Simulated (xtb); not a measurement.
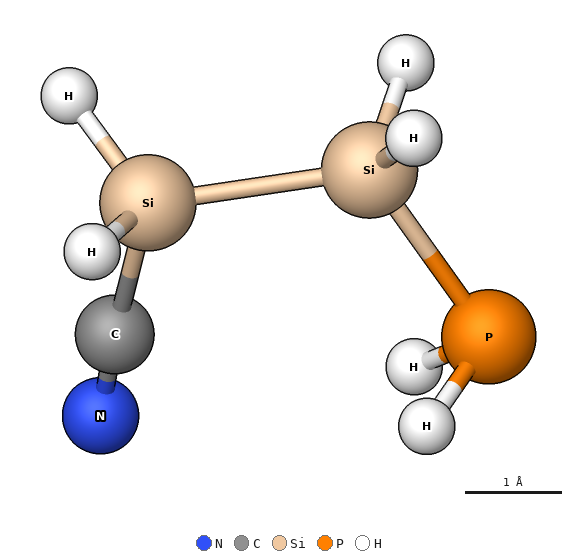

Figure 1. The structure as given in the input (ball-and-stick view, seen at a tilt).

CH₆NPSi₂: frequency calculation (part 1 of 2)

- system: CH₆NPSi₂
- method: GFN2-xTB (xtb 6.7.1 later snapshot)

The geometry was optimised with GFN2-xTB.

Input (start.xyz)
```
11

N      2.458134    -1.637443     0.139395
C      1.836856    -0.762178     0.541546
Si     0.745300     0.637155     1.129661
Si    -1.299491     0.422887     0.024724
P     -1.244606    -0.696037    -1.913203
H      0.717828     0.472133     2.586131
H      1.530122     1.834508     0.804969
H     -2.286652    -0.276079     0.858019
H     -1.851647     1.747314    -0.292077
H     -0.156219    -0.013448    -2.427791
H     -0.449615    -1.728831    -1.451384
```

File xcontrol
```
$hess
   step=0.001
$end
```

Launched with:
```bash
xtb start.xyz --hess --gfn 2 -I xcontrol > run.log
```

Log
```
* xtb version 6.7.1
   ID    Z sym.   atoms
    1    7 N      1
    2    6 C      2
    3   14 Si     3, 4
    4   15 P      5
    5    1 H      6-11

           -------------------------------------------------
          |                Calculation Setup                |
           -------------------------------------------------

          program call               : xtb start.xyz --hess --gfn 2 -I xcontrol
          coordinate file            : start.xyz
          omp threads                :                     1

           -------------------------------------------------
          |                 G F N 2 - x T B                 |
           -------------------------------------------------

      * Hamiltonian:
        H0-scaling (s, p, d)           1.850000    2.230000    2.230000
        zeta-weighting                 0.500000
      * Dispersion:
        s8                             2.700000
        a1                             0.520000
        a2                             5.000000
        s9                             5.000000
      * Repulsion:
        kExp                           1.500000    1.000000
        rExp                           1.000000
      * Coulomb:
        alpha                          2.000000
        third order                    shell-resolved
        anisotropic                    true
        a3                             3.000000
        a5                             4.000000
        cn-shift                       1.200000
        cn-exp                         4.000000
        max-rad                        5.000000

          ...................................................
          :                      SETUP                      :
          :.................................................:
          :  # basis functions                  44          :
          :  # atomic orbitals                  41          :
          :  # shells                           19          :
          :  # electrons                        28          :
          :  max. iterations                   250          :
          :  Hamiltonian                  GFN2-xTB          :
          :  restarted?                      false          :
          :  GBSA solvation                  false          :
          :  PC potential                    false          :
          :  electronic temp.          300.0000000     K    :
          :  accuracy                    1.0000000          :
          :  -> integral cutoff          0.2500000E+02      :
          :  -> integral neglect         0.1000000E-07      :
          :  -> SCF convergence          0.1000000E-05 Eh   :
          :  -> wf. convergence          0.1000000E-03 e    :
          :  Broyden damping             0.4000000          :
          :  net charge                          0          :
          :  unpaired electrons                  0          :
          ...................................................

 iter      E             dE          RMSdq      gap      omega  full diag
   1    -14.1063428 -0.141063E+02  0.718E+00    3.63       0.0  T
   2    -14.1833115 -0.769687E-01  0.372E+00    3.79       1.0  T
   3    -14.1849075 -0.159606E-02  0.257E+00    3.55       1.0  T
   4    -14.2066925 -0.217850E-01  0.148E+00    3.43       1.0  T
   5    -14.2137181 -0.702556E-02  0.644E-01    3.36       1.0  T
   6    -14.2136140  0.104065E-03  0.410E-01    3.42       1.0  T
   7    -14.2138272 -0.213179E-03  0.246E-01    3.44       1.0  T
   8    -14.2138656 -0.383823E-04  0.999E-02    3.42       1.0  T
   9    -14.2138745 -0.898361E-05  0.536E-02    3.43       1.0  T
  10    -14.2138759 -0.134349E-05  0.161E-02    3.42       1.9  T
  11    -14.2138762 -0.318398E-06  0.481E-03    3.42       6.3  T
  12    -14.2138762 -0.305455E-08  0.243E-03    3.42      12.4  T
  13    -14.2138762 -0.117777E-07  0.603E-04    3.42      50.0  T
  14    -14.2138762 -0.279291E-09  0.153E-04    3.42     197.5  T

   *** convergence criteria satisfied after 14 iterations ***

         #    Occupation            Energy/Eh            Energy/eV
      -------------------------------------------------------------
         1        2.0000           -0.7904383             -21.5089
       ...           ...                  ...                  ...
         8        2.0000           -0.4751457             -12.9294
         9        2.0000           -0.4554814             -12.3943
        10        2.0000           -0.4490534             -12.2194
        11        2.0000           -0.4438676             -12.0783
        12        2.0000           -0.4206228             -11.4457
        13        2.0000           -0.4070397             -11.0761
        14        2.0000           -0.3846426             -10.4667 (HOMO)
        15                         -0.2588551              -7.0438 (LUMO)
        16                         -0.2549843              -6.9385
        17                         -0.2409706              -6.5571
        18                         -0.2226406              -6.0584
        19                         -0.2086135              -5.6767
       ...                                ...                  ...
        41                          1.0865919              29.5677
      -------------------------------------------------------------
                  HL-Gap            0.1257875 Eh            3.4229 eV
             Fermi-level           -0.3217489 Eh           -8.7552 eV

 SCC (total)                   0 d,  0 h,  0 min,  0.007 sec
 SCC setup                      ...        0 min,  0.000 sec (  0.808%)
 Dispersion                     ...        0 min,  0.000 sec (  0.596%)
 classical contributions        ...        0 min,  0.000 sec (  0.092%)
 integral evaluation            ...        0 min,  0.001 sec ( 13.254%)
 iterations                     ...        0 min,  0.004 sec ( 60.313%)
 molecular gradient             ...        0 min,  0.002 sec ( 23.882%)
 printout                       ...        0 min,  0.000 sec (  0.904%)

         :::::::::::::::::::::::::::::::::::::::::::::::::::::
         ::                     SUMMARY                     ::
         :::::::::::::::::::::::::::::::::::::::::::::::::::::
         :: total energy             -14.028947992599 Eh    ::
         :: gradient norm              0.000029516563 Eh/a0 ::
         :: HOMO-LUMO gap              3.422853404457 eV    ::
         ::.................................................::
         :: SCC energy               -14.213851852954 Eh    ::
         :: -> isotropic ES            0.030129888461 Eh    ::
         :: -> anisotropic ES         -0.004069084737 Eh    ::
         :: -> anisotropic XC          0.020985599387 Eh    ::
         :: -> dispersion             -0.008799988950 Eh    ::
         :: repulsion energy           0.184903860356 Eh    ::
         :: add. restraining           0.000000000000 Eh    ::
         :: total charge              -0.000000000000 e     ::
         :::::::::::::::::::::::::::::::::::::::::::::::::::::

           -------------------------------------------------
          |                Numerical Hessian                |
           -------------------------------------------------
step length          :   0.00100
SCC accuracy         :   0.30000
Hessian scale factor :   1.00000
frozen atoms in %    :   0.00000    0
RMS gradient         :   0.00003
estimated CPU  time      0.00 min

writing file <hessian>, containing the non-mass-weighted Hessian matrix in atomic units (Eₕ/Bohr²).

 projected vibrational frequencies (cm⁻¹)
eigval :       -0.00    -0.00     0.00     0.00     0.00     0.00
eigval :       12.49    58.02    99.49   129.54   253.46   312.28
eigval :      335.37   399.40   414.08   499.23   536.52   572.74
eigval :      595.41   621.90   662.06   721.12   729.23   767.91
eigval :      792.30  1145.51  2191.62  2197.24  2222.38  2237.09
eigval :     2304.20  2340.18  2389.89
           -------------------------------------------------
          |                Property Printout                |
           -------------------------------------------------

    * Orbital Energies and Occupations

         #    Occupation            Energy/Eh            Energy/eV
      -------------------------------------------------------------
         1        2.0000           -0.7904385             -21.5089
         2        2.0000           -0.6960669             -18.9409
         3        2.0000           -0.6459280             -17.5766
         4        2.0000           -0.6287423             -17.1089
         5        2.0000           -0.5001258             -13.6091
         6        2.0000           -0.4885975             -13.2954
         7        2.0000           -0.4872380             -13.2584
         8        2.0000           -0.4751456             -12.9294
         9        2.0000           -0.4554815             -12.3943
        10        2.0000           -0.4490537             -12.2194
        11        2.0000           -0.4438675             -12.0783
        12        2.0000           -0.4206228             -11.4457
        13        2.0000           -0.4070398             -11.0761
        14        2.0000           -0.3846427             -10.4667 (HOMO)
        15                         -0.2588553              -7.0438 (LUMO)
        16                         -0.2549845              -6.9385
        17                         -0.2409707              -6.5571
        18                         -0.2226410              -6.0584
        19                         -0.2086135              -5.6767
        20                         -0.1945647              -5.2944
        21                         -0.1852419              -5.0407
        22                         -0.1620262              -4.4090
        23                         -0.1495375              -4.0691
        24                         -0.1376149              -3.7447
        25                         -0.0895187              -2.4359
       ...                                ...                  ...
        41                          1.0865916              29.5677
      -------------------------------------------------------------
                  HL-Gap            0.1257873 Eh            3.4228 eV
             Fermi-level           -0.3217490 Eh           -8.7552 eV

     #   Z          covCN         q      C6AA      α(0)
     1   7          0.911    -0.207    25.497     7.303
     2   6          1.789    -0.006    31.367     9.052
     3  14          3.649     0.390   100.269    19.199
     4  14          3.697     0.395    99.821    19.136
     5  15          2.883    -0.278   173.349    23.659
     6   1          0.918    -0.079     4.880     3.455
     7   1          0.917    -0.076     4.799     3.426
     8   1          0.917    -0.092     5.280     3.594
     9   1          0.917    -0.097     5.475     3.660
    10   1          0.977     0.021     2.713     2.574
    11   1          0.977     0.029     2.592     2.516

 Mol. C6AA /au·bohr⁶  :       3115.301961
 Mol. C8AA /au·bohr⁸  :     131106.547741
 Mol. α(0) /au        :         97.572461
```

The xtb run behind this (11 atoms in its input) took 0.31 s on one thread of Arm Neoverse V2. The host was shared with other jobs, which can slow a run.
